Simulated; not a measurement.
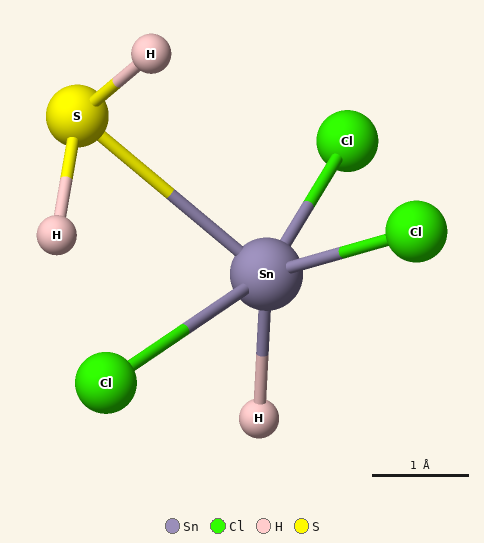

Fig. 1: The input geometry (ball-and-stick view, seen at a tilt). Sticks mark near contacts. Bond lengths as drawn: Cl–Sn 2.35 to 2.73 Å, H–S 1.36 to 1.56 Å, H–Sn 1.70 Å and S–Sn 2.62 Å.

# Molecular dynamics of SnH3SCl3 (part 1 of 5)

The run: molecular dynamics of SnH3SCl3. Method and program: RKS B3LYP-D4/def2-SVP.

It belongs to a series of runs on one base structure; here: dynamics from the highest image of the converged band.

The input
```yaml
crystal:
  periodic: [false, false, false]
  atoms:
    - { symbol: Sn, position_ang: [0.124404, 0.290351, 0.041401] }
    - { symbol: Cl, position_ang: [0.722427, -0.628049, 2.540501] }
    - { symbol: Cl, position_ang: [2.157265, -0.567342, -0.7692] }
    - { symbol: Cl, position_ang: [-0.492244, 1.734566, -1.760228] }
    - { symbol: H, position_ang: [-1.277385, -0.668505, 0.178847] }
    - { symbol: S, position_ang: [0.83156, 2.312792, 1.551117] }
    - { symbol: H, position_ang: [2.095911, 2.229056, 1.068103] }
    - { symbol: H, position_ang: [0.961061, 1.03123, 2.424657] }
basis:
  gaussian: { orbitals: def2-SVP }
hamiltonian:
  xc: b3lyp
  dispersion: d4
md:
  timestep: 0.5
  n_steps: 200
  ensemble: nve
  temperature: 300.0
  initial_velocities: maxwell_boltzmann
  seed: 3505
```

Machine: 4 threads of Arm Neoverse V2, 24 GiB of memory available, shared host.

Command:
```bash
dft run input.yaml --threads 4 --pin off --max-ram 5120MiB --backend cpu --events-out ev --progress --plain --runs-dir out
```

The program's output
```
Engine: dft, aarch64-unknown-linux-gnu
Functional definition: B3LYP
  parameter a0 = 0.2
  parameter ax = 0.72
  parameter ac = 0.81
  exchange = (1 - a0 - ax)*slater_x + ax*b88_x + a0*exact_x
  correlation = (1 - ac)*vwn_rpa_c + ac*lyp_c
1214 factors; integrals over basis functions are off by at most 3.4e-4 eV
mean field evaluation 1: about -54272.7456 eV, gradient 2.4e1 eV
mean field evaluation 2: about -54270.9118 eV, gradient 3.6e1 eV
mean field evaluation 4: about -54274.4379 eV, gradient 1.1e0 eV
mean field evaluation 8: about -54274.4421 eV, gradient 1.6e-2 eV
mean field -54274.44209048 eV, -1994.5489582870 hartree, gradient 2.0e-5 eV, S^2 0.000000; 0 other end points of the search recorded, 0 dependent functions left out
the calculation of the forces begins
reference -54274.44235274 eV, -1994.5489679249 hartree; 46, 46 occupied and 67, 67 virtual orbitals, 1214 factors
md step     0: t =     0.00 fs  T =   300.0 K  F+E_penalty+E_count = -54274.97969587 eV  E_kin = 0.232668 eV  conserved = -54274.74702787 eV  (25 SCF iters)
these checks for a lower state are left out or cut short: starts, cluster_reference, orbital_swaps, neighbouring_geometries, increment
1214 factors; integrals over basis functions are off by at most 3.4e-4 eV
mean field evaluation 16: about -54274.4393 eV, gradient 6.8e-1 eV
mean field -54274.44113068 eV, -1994.5489230149 hartree, gradient 1.1e-5 eV, S^2 0.000000; 0 other end points of the search recorded, 0 dependent functions left out
the calculation of the forces begins
reference -54274.44139302 eV, -1994.5489326556 hartree; 46, 46 occupied and 67, 67 virtual orbitals, 1214 factors
md step     1: t =     0.50 fs  T =   298.8 K  F+E_penalty+E_count = -54274.97878219 eV  E_kin = 0.231756 eV  conserved = -54274.74702608 eV  (29 SCF iters, 3 dispersion substeps)
[... from here on the SCF iterations and repeated set-up lines of each step are left out, up to the last step ...]
md step     2: t =     1.00 fs  T =   295.4 K  F+E_penalty+E_count = -54274.97611657 eV  E_kin = 0.229100 eV  conserved = -54274.74701637 eV  (29 SCF iters, 3 dispersion substeps)
md step     3: t =     1.50 fs  T =   289.9 K  F+E_penalty+E_count = -54274.97185972 eV  E_kin = 0.224859 eV  conserved = -54274.74700084 eV  (29 SCF iters, 3 dispersion substeps)
md step     4: t =     2.00 fs  T =   282.8 K  F+E_penalty+E_count = -54274.96627047 eV  E_kin = 0.219290 eV  conserved = -54274.74698073 eV  (29 SCF iters, 3 dispersion substeps)
md step     5: t =     2.50 fs  T =   274.3 K  F+E_penalty+E_count = -54274.95967537 eV  E_kin = 0.212717 eV  conserved = -54274.74695881 eV  (29 SCF iters, 3 dispersion substeps)
md step     6: t =     3.00 fs  T =   265.0 K  F+E_penalty+E_count = -54274.95243050 eV  E_kin = 0.205494 eV  conserved = -54274.74693689 eV  (29 SCF iters, 3 dispersion substeps)
md step     7: t =     3.50 fs  T =   255.3 K  F+E_penalty+E_count = -54274.94488925 eV  E_kin = 0.197972 eV  conserved = -54274.74691740 eV  (24 SCF iters, 3 dispersion substeps)
md step     8: t =     4.00 fs  T =   245.6 K  F+E_penalty+E_count = -54274.93737153 eV  E_kin = 0.190471 eV  conserved = -54274.74690096 eV  (24 SCF iters, 3 dispersion substeps)
md step     9: t =     4.50 fs  T =   236.3 K  F+E_penalty+E_count = -54274.93014475 eV  E_kin = 0.183256 eV  conserved = -54274.74688871 eV  (23 SCF iters, 3 dispersion substeps)
md step    10: t =     5.00 fs  T =   227.6 K  F+E_penalty+E_count = -54274.92340836 eV  E_kin = 0.176527 eV  conserved = -54274.74688099 eV  (23 SCF iters, 3 dispersion substeps)
md step    11: t =     5.50 fs  T =   219.7 K  F+E_penalty+E_count = -54274.91728682 eV  E_kin = 0.170409 eV  conserved = -54274.74687792 eV  (23 SCF iters, 3 dispersion substeps)
md step    12: t =     6.00 fs  T =   212.7 K  F+E_penalty+E_count = -54274.91182759 eV  E_kin = 0.164948 eV  conserved = -54274.74687961 eV  (23 SCF iters, 3 dispersion substeps)
md step    13: t =     6.50 fs  T =   206.5 K  F+E_penalty+E_count = -54274.90700298 eV  E_kin = 0.160117 eV  conserved = -54274.74688549 eV  (23 SCF iters, 3 dispersion substeps)
md step    14: t =     7.00 fs  T =   200.9 K  F+E_penalty+E_count = -54274.90271753 eV  E_kin = 0.155823 eV  conserved = -54274.74689497 eV  (22 SCF iters, 3 dispersion substeps)
md step    15: t =     7.50 fs  T =   195.9 K  F+E_penalty+E_count = -54274.89881900 eV  E_kin = 0.151912 eV  conserved = -54274.74690689 eV  (23 SCF iters, 3 dispersion substeps)
md step    16: t =     8.00 fs  T =   191.1 K  F+E_penalty+E_count = -54274.89511533 eV  E_kin = 0.148195 eV  conserved = -54274.74692001 eV  (23 SCF iters, 3 dispersion substeps)
md step    17: t =     8.50 fs  T =   186.3 K  F+E_penalty+E_count = -54274.89139611 eV  E_kin = 0.144464 eV  conserved = -54274.74693261 eV  (29 SCF iters, 3 dispersion substeps)
md step    18: t =     9.00 fs  T =   181.2 K  F+E_penalty+E_count = -54274.88745990 eV  E_kin = 0.140517 eV  conserved = -54274.74694297 eV  (29 SCF iters, 3 dispersion substeps)
md step    19: t =     9.50 fs  T =   175.6 K  F+E_penalty+E_count = -54274.88314386 eV  E_kin = 0.136195 eV  conserved = -54274.74694908 eV  (26 SCF iters, 3 dispersion substeps)
md step    20: t =    10.00 fs  T =   169.4 K  F+E_penalty+E_count = -54274.87835422 eV  E_kin = 0.131405 eV  conserved = -54274.74694929 eV  (29 SCF iters, 3 dispersion substeps)
md step    21: t =    10.50 fs  T =   162.7 K  F+E_penalty+E_count = -54274.87309166 eV  E_kin = 0.126149 eV  conserved = -54274.74694247 eV  (29 SCF iters, 3 dispersion substeps)
md step    22: t =    11.00 fs  T =   155.4 K  F+E_penalty+E_count = -54274.86746705 eV  E_kin = 0.120538 eV  conserved = -54274.74692876 eV  (29 SCF iters, 3 dispersion substeps)
md step    23: t =    11.50 fs  T =   148.0 K  F+E_penalty+E_count = -54274.86170091 eV  E_kin = 0.114792 eV  conserved = -54274.74690926 eV  (29 SCF iters, 3 dispersion substeps)
md step    24: t =    12.00 fs  T =   140.8 K  F+E_penalty+E_count = -54274.85610469 eV  E_kin = 0.109218 eV  conserved = -54274.74688629 eV  (23 SCF iters, 3 dispersion substeps)
md step    25: t =    12.50 fs  T =   134.3 K  F+E_penalty+E_count = -54274.85104316 eV  E_kin = 0.104180 eV  conserved = -54274.74686333 eV  (23 SCF iters, 3 dispersion substeps)
md step    26: t =    13.00 fs  T =   129.0 K  F+E_penalty+E_count = -54274.84688130 eV  E_kin = 0.100037 eV  conserved = -54274.74684384 eV  (23 SCF iters, 3 dispersion substeps)
md step    27: t =    13.50 fs  T =   125.2 K  F+E_penalty+E_count = -54274.84392676 eV  E_kin = 0.097095 eV  conserved = -54274.74683135 eV  (23 SCF iters, 3 dispersion substeps)
md step    28: t =    14.00 fs  T =   123.2 K  F+E_penalty+E_count = -54274.84237615 eV  E_kin = 0.095548 eV  conserved = -54274.74682820 eV  (23 SCF iters, 3 dispersion substeps)
md step    29: t =    14.50 fs  T =   123.1 K  F+E_penalty+E_count = -54274.84227899 eV  E_kin = 0.095444 eV  conserved = -54274.74683509 eV  (23 SCF iters, 3 dispersion substeps)
md step    30: t =    15.00 fs  T =   124.7 K  F+E_penalty+E_count = -54274.84352660 eV  E_kin = 0.096676 eV  conserved = -54274.74685093 eV  (23 SCF iters, 3 dispersion substeps)
md step    31: t =    15.50 fs  T =   127.6 K  F+E_penalty+E_count = -54274.84586896 eV  E_kin = 0.098996 eV  conserved = -54274.74687301 eV  (23 SCF iters, 3 dispersion substeps)
md step    32: t =    16.00 fs  T =   131.6 K  F+E_penalty+E_count = -54274.84895631 eV  E_kin = 0.102059 eV  conserved = -54274.74689778 eV  (22 SCF iters, 3 dispersion substeps)
md step    33: t =    16.50 fs  T =   136.0 K  F+E_penalty+E_count = -54274.85239582 eV  E_kin = 0.105475 eV  conserved = -54274.74692131 eV  (29 SCF iters, 3 dispersion substeps)
md step    34: t =    17.00 fs  T =   140.4 K  F+E_penalty+E_count = -54274.85581285 eV  E_kin = 0.108873 eV  conserved = -54274.74694020 eV  (29 SCF iters, 3 dispersion substeps)
md step    35: t =    17.50 fs  T =   144.4 K  F+E_penalty+E_count = -54274.85890478 eV  E_kin = 0.111953 eV  conserved = -54274.74695207 eV  (29 SCF iters, 3 dispersion substeps)
md step    36: t =    18.00 fs  T =   147.7 K  F+E_penalty+E_count = -54274.86147915 eV  E_kin = 0.114523 eV  conserved = -54274.74695584 eV  (29 SCF iters, 3 dispersion substeps)
md step    37: t =    18.50 fs  T =   150.2 K  F+E_penalty+E_count = -54274.86347165 eV  E_kin = 0.116520 eV  conserved = -54274.74695163 eV  (29 SCF iters, 3 dispersion substeps)
md step    38: t =    19.00 fs  T =   152.2 K  F+E_penalty+E_count = -54274.86494428 eV  E_kin = 0.118003 eV  conserved = -54274.74694086 eV  (29 SCF iters, 3 dispersion substeps)
md step    39: t =    19.50 fs  T =   153.6 K  F+E_penalty+E_count = -54274.86606559 eV  E_kin = 0.119140 eV  conserved = -54274.74692548 eV  (26 SCF iters, 3 dispersion substeps)
md step    40: t =    20.00 fs  T =   154.9 K  F+E_penalty+E_count = -54274.86707954 eV  E_kin = 0.120172 eV  conserved = -54274.74690778 eV  (23 SCF iters, 3 dispersion substeps)
md step    41: t =    20.50 fs  T =   156.5 K  F+E_penalty+E_count = -54274.86826819 eV  E_kin = 0.121378 eV  conserved = -54274.74689036 eV  (23 SCF iters, 3 dispersion substeps)
md step    42: t =    21.00 fs  T =   158.6 K  F+E_penalty+E_count = -54274.86991262 eV  E_kin = 0.123038 eV  conserved = -54274.74687507 eV  (23 SCF iters, 3 dispersion substeps)
md step    43: t =    21.50 fs  T =   161.7 K  F+E_penalty+E_count = -54274.87225889 eV  E_kin = 0.125395 eV  conserved = -54274.74686347 eV  (22 SCF iters, 3 dispersion substeps)
md step    44: t =    22.00 fs  T =   165.9 K  F+E_penalty+E_count = -54274.87549074 eV  E_kin = 0.128633 eV  conserved = -54274.74685730 eV  (23 SCF iters, 3 dispersion substeps)
md step    45: t =    22.50 fs  T =   171.3 K  F+E_penalty+E_count = -54274.87970894 eV  E_kin = 0.132852 eV  conserved = -54274.74685701 eV  (22 SCF iters, 3 dispersion substeps)
md step    46: t =    23.00 fs  T =   178.0 K  F+E_penalty+E_count = -54274.88492196 eV  E_kin = 0.138060 eV  conserved = -54274.74686223 eV  (23 SCF iters, 3 dispersion substeps)
md step    47: t =    23.50 fs  T =   185.9 K  F+E_penalty+E_count = -54274.89104604 eV  E_kin = 0.144173 eV  conserved = -54274.74687257 eV  (23 SCF iters, 3 dispersion substeps)
md step    48: t =    24.00 fs  T =   194.7 K  F+E_penalty+E_count = -54274.89791257 eV  E_kin = 0.151025 eV  conserved = -54274.74688719 eV  (22 SCF iters, 3 dispersion substeps)
md step    49: t =    24.50 fs  T =   204.2 K  F+E_penalty+E_count = -54274.90528288 eV  E_kin = 0.158378 eV  conserved = -54274.74690484 eV  (22 SCF iters, 3 dispersion substeps)
md step    50: t =    25.00 fs  T =   214.0 K  F+E_penalty+E_count = -54274.91286907 eV  E_kin = 0.165945 eV  conserved = -54274.74692393 eV  (29 SCF iters, 3 dispersion substeps)
md step    51: t =    25.50 fs  T =   223.6 K  F+E_penalty+E_count = -54274.92035906 eV  E_kin = 0.173416 eV  conserved = -54274.74694276 eV  (28 SCF iters, 3 dispersion substeps)
md step    52: t =    26.00 fs  T =   232.7 K  F+E_penalty+E_count = -54274.92744408 eV  E_kin = 0.180485 eV  conserved = -54274.74695918 eV  (29 SCF iters, 3 dispersion substeps)
md step    53: t =    26.50 fs  T =   241.0 K  F+E_penalty+E_count = -54274.93384887 eV  E_kin = 0.186877 eV  conserved = -54274.74697221 eV  (29 SCF iters, 3 dispersion substeps)
md step    54: t =    27.00 fs  T =   248.0 K  F+E_penalty+E_count = -54274.93935733 eV  E_kin = 0.192377 eV  conserved = -54274.74697991 eV  (29 SCF iters, 3 dispersion substeps)
md step    55: t =    27.50 fs  T =   253.8 K  F+E_penalty+E_count = -54274.94383823 eV  E_kin = 0.196857 eV  conserved = -54274.74698108 eV  (28 SCF iters, 3 dispersion substeps)
md step    56: t =    28.00 fs  T =   258.2 K  F+E_penalty+E_count = -54274.94726240 eV  E_kin = 0.200287 eV  conserved = -54274.74697532 eV  (28 SCF iters, 3 dispersion substeps)
md step    57: t =    28.50 fs  T =   261.4 K  F+E_penalty+E_count = -54274.94970939 eV  E_kin = 0.202746 eV  conserved = -54274.74696310 eV  (28 SCF iters, 3 dispersion substeps)
md step    58: t =    29.00 fs  T =   263.6 K  F+E_penalty+E_count = -54274.95136054 eV  E_kin = 0.204415 eV  conserved = -54274.74694584 eV  (27 SCF iters, 3 dispersion substeps)
md step    59: t =    29.50 fs  T =   265.0 K  F+E_penalty+E_count = -54274.95247669 eV  E_kin = 0.205551 eV  conserved = -54274.74692598 eV  (28 SCF iters, 3 dispersion substeps)
md step    60: t =    30.00 fs  T =   266.2 K  F+E_penalty+E_count = -54274.95336113 eV  E_kin = 0.206454 eV  conserved = -54274.74690678 eV  (25 SCF iters, 3 dispersion substeps)
md step    61: t =    30.50 fs  T =   267.4 K  F+E_penalty+E_count = -54274.95431149 eV  E_kin = 0.207420 eV  conserved = -54274.74689117 eV  (28 SCF iters, 3 dispersion substeps)
md step    62: t =    31.00 fs  T =   269.1 K  F+E_penalty+E_count = -54274.95557069 eV  E_kin = 0.208689 eV  conserved = -54274.74688188 eV  (27 SCF iters, 3 dispersion substeps)
md step    63: t =    31.50 fs  T =   271.3 K  F+E_penalty+E_count = -54274.95728444 eV  E_kin = 0.210404 eV  conserved = -54274.74688082 eV  (28 SCF iters, 3 dispersion substeps)
md step    64: t =    32.00 fs  T =   274.1 K  F+E_penalty+E_count = -54274.95947500 eV  E_kin = 0.212587 eV  conserved = -54274.74688817 eV  (28 SCF iters, 3 dispersion substeps)
md step    65: t =    32.50 fs  T =   277.4 K  F+E_penalty+E_count = -54274.96203798 eV  E_kin = 0.215136 eV  conserved = -54274.74690243 eV  (28 SCF iters, 3 dispersion substeps)
md step    66: t =    33.00 fs  T =   280.9 K  F+E_penalty+E_count = -54274.96476349 eV  E_kin = 0.217842 eV  conserved = -54274.74692137 eV  (28 SCF iters, 3 dispersion substeps)
md step    67: t =    33.50 fs  T =   284.2 K  F+E_penalty+E_count = -54274.96737456 eV  E_kin = 0.220433 eV  conserved = -54274.74694143 eV  (28 SCF iters, 3 dispersion substeps)
md step    68: t =    34.00 fs  T =   287.0 K  F+E_penalty+E_count = -54274.96957878 eV  E_kin = 0.222620 eV  conserved = -54274.74695921 eV  (28 SCF iters, 3 dispersion substeps)
md step    69: t =    34.50 fs  T =   289.0 K  F+E_penalty+E_count = -54274.97112031 eV  E_kin = 0.224149 eV  conserved = -54274.74697175 eV  (27 SCF iters, 3 dispersion substeps)
md step    70: t =    35.00 fs  T =   289.9 K  F+E_penalty+E_count = -54274.97182515 eV  E_kin = 0.224848 eV  conserved = -54274.74697714 eV  (28 SCF iters, 3 dispersion substeps)
md step    71: t =    35.50 fs  T =   289.7 K  F+E_penalty+E_count = -54274.97163237 eV  E_kin = 0.224658 eV  conserved = -54274.74697419 eV  (27 SCF iters, 3 dispersion substeps)
md step    72: t =    36.00 fs  T =   288.4 K  F+E_penalty+E_count = -54274.97060995 eV  E_kin = 0.223647 eV  conserved = -54274.74696342 eV  (28 SCF iters, 3 dispersion substeps)
md step    73: t =    36.50 fs  T =   286.3 K  F+E_penalty+E_count = -54274.96895100 eV  E_kin = 0.222005 eV  conserved = -54274.74694562 eV  (27 SCF iters, 3 dispersion substeps)
md step    74: t =    37.00 fs  T =   283.7 K  F+E_penalty+E_count = -54274.96695606 eV  E_kin = 0.220033 eV  conserved = -54274.74692313 eV  (28 SCF iters, 3 dispersion substeps)
md step    75: t =    37.50 fs  T =   281.2 K  F+E_penalty+E_count = -54274.96499882 eV  E_kin = 0.218100 eV  conserved = -54274.74689846 eV  (29 SCF iters, 3 dispersion substeps)
md step    76: t =    38.00 fs  T =   279.3 K  F+E_penalty+E_count = -54274.96348336 eV  E_kin = 0.216609 eV  conserved = -54274.74687480 eV  (29 SCF iters, 3 dispersion substeps)
md step    77: t =    38.50 fs  T =   278.4 K  F+E_penalty+E_count = -54274.96279463 eV  E_kin = 0.215939 eV  conserved = -54274.74685521 eV  (24 SCF iters, 3 dispersion substeps)
md step    78: t =    39.00 fs  T =   279.0 K  F+E_penalty+E_count = -54274.96325024 eV  E_kin = 0.216408 eV  conserved = -54274.74684216 eV  (23 SCF iters, 3 dispersion substeps)
md step    79: t =    39.50 fs  T =   281.4 K  F+E_penalty+E_count = -54274.96506021 eV  E_kin = 0.218223 eV  conserved = -54274.74683754 eV  (25 SCF iters, 3 dispersion substeps)
md step    80: t =    40.00 fs  T =   285.5 K  F+E_penalty+E_count = -54274.96829957 eV  E_kin = 0.221458 eV  conserved = -54274.74684182 eV  (22 SCF iters, 3 dispersion substeps)
md step    81: t =    40.50 fs  T =   291.5 K  F+E_penalty+E_count = -54274.97290007 eV  E_kin = 0.226046 eV  conserved = -54274.74685423 eV  (23 SCF iters, 3 dispersion substeps)
md step    82: t =    41.00 fs  T =   298.9 K  F+E_penalty+E_count = -54274.97866127 eV  E_kin = 0.231788 eV  conserved = -54274.74687325 eV  (23 SCF iters, 3 dispersion substeps)
md step    83: t =    41.50 fs  T =   307.4 K  F+E_penalty+E_count = -54274.98527810 eV  E_kin = 0.238382 eV  conserved = -54274.74689626 eV  (22 SCF iters, 3 dispersion substeps)
md step    84: t =    42.00 fs  T =   316.5 K  F+E_penalty+E_count = -54274.99238173 eV  E_kin = 0.245461 eV  conserved = -54274.74692028 eV  (23 SCF iters, 3 dispersion substeps)
md step    85: t =    42.50 fs  T =   325.8 K  F+E_penalty+E_count = -54274.99958648 eV  E_kin = 0.252644 eV  conserved = -54274.74694245 eV  (29 SCF iters, 3 dispersion substeps)
md step    86: t =    43.00 fs  T =   334.7 K  F+E_penalty+E_count = -54275.00653620 eV  E_kin = 0.259576 eV  conserved = -54274.74696025 eV  (28 SCF iters, 3 dispersion substeps)
md step    87: t =    43.50 fs  T =   342.9 K  F+E_penalty+E_count = -54275.01294516 eV  E_kin = 0.265974 eV  conserved = -54274.74697161 eV  (28 SCF iters, 3 dispersion substeps)
md step    88: t =    44.00 fs  T =   350.3 K  F+E_penalty+E_count = -54275.01863003 eV  E_kin = 0.271655 eV  conserved = -54274.74697543 eV  (29 SCF iters, 3 dispersion substeps)
md step    89: t =    44.50 fs  T =   356.6 K  F+E_penalty+E_count = -54275.02352878 eV  E_kin = 0.276558 eV  conserved = -54274.74697124 eV  (28 SCF iters, 3 dispersion substeps)
md step    90: t =    45.00 fs  T =   362.0 K  F+E_penalty+E_count = -54275.02770646 eV  E_kin = 0.280747 eV  conserved = -54274.74695970 eV  (28 SCF iters, 3 dispersion substeps)
md step    91: t =    45.50 fs  T =   366.7 K  F+E_penalty+E_count = -54275.03134501 eV  E_kin = 0.284403 eV  conserved = -54274.74694241 eV  (29 SCF iters, 3 dispersion substeps)
md step    92: t =    46.00 fs  T =   371.1 K  F+E_penalty+E_count = -54275.03471716 eV  E_kin = 0.287795 eV  conserved = -54274.74692186 eV  (29 SCF iters, 3 dispersion substeps)
md step    93: t =    46.50 fs  T =   375.5 K  F+E_penalty+E_count = -54275.03814584 eV  E_kin = 0.291245 eV  conserved = -54274.74690128 eV  (29 SCF iters, 3 dispersion substeps)
md step    94: t =    47.00 fs  T =   380.5 K  F+E_penalty+E_count = -54275.04195276 eV  E_kin = 0.295068 eV  conserved = -54274.74688448 eV  (22 SCF iters, 3 dispersion substeps)
md step    95: t =    47.50 fs  T =   386.2 K  F+E_penalty+E_count = -54275.04640166 eV  E_kin = 0.299527 eV  conserved = -54274.74687416 eV  (22 SCF iters, 3 dispersion substeps)
md step    96: t =    48.00 fs  T =   393.0 K  F+E_penalty+E_count = -54275.05165022 eV  E_kin = 0.304777 eV  conserved = -54274.74687291 eV  (22 SCF iters, 3 dispersion substeps)
md step    97: t =    48.50 fs  T =   400.8 K  F+E_penalty+E_count = -54275.05771553 eV  E_kin = 0.310834 eV  conserved = -54274.74688108 eV  (22 SCF iters, 3 dispersion substeps)
md step    98: t =    49.00 fs  T =   409.5 K  F+E_penalty+E_count = -54275.06446741 eV  E_kin = 0.317570 eV  conserved = -54274.74689744 eV  (22 SCF iters, 3 dispersion substeps)
md step    99: t =    49.50 fs  T =   418.7 K  F+E_penalty+E_count = -54275.07164942 eV  E_kin = 0.324731 eV  conserved = -54274.74691878 eV  (25 SCF iters, 3 dispersion substeps)
md step   100: t =    50.00 fs  T =   428.1 K  F+E_penalty+E_count = -54275.07892685 eV  E_kin = 0.331986 eV  conserved = -54274.74694119 eV  (27 SCF iters, 3 dispersion substeps)
md step   101: t =    50.50 fs  T =   437.1 K  F+E_penalty+E_count = -54275.08594853 eV  E_kin = 0.338988 eV  conserved = -54274.74696048 eV  (27 SCF iters, 3 dispersion substeps)
md step   102: t =    51.00 fs  T =   445.4 K  F+E_penalty+E_count = -54275.09240976 eV  E_kin = 0.345436 eV  conserved = -54274.74697388 eV  (28 SCF iters, 3 dispersion substeps)
```

The B3LYP-D4/def2-SVP dynamics run behind this (8 atoms in its input) took 7.1 min (wall time) on 4 threads of Arm Neoverse V2. The machine was shared with other jobs. The program was a development build.
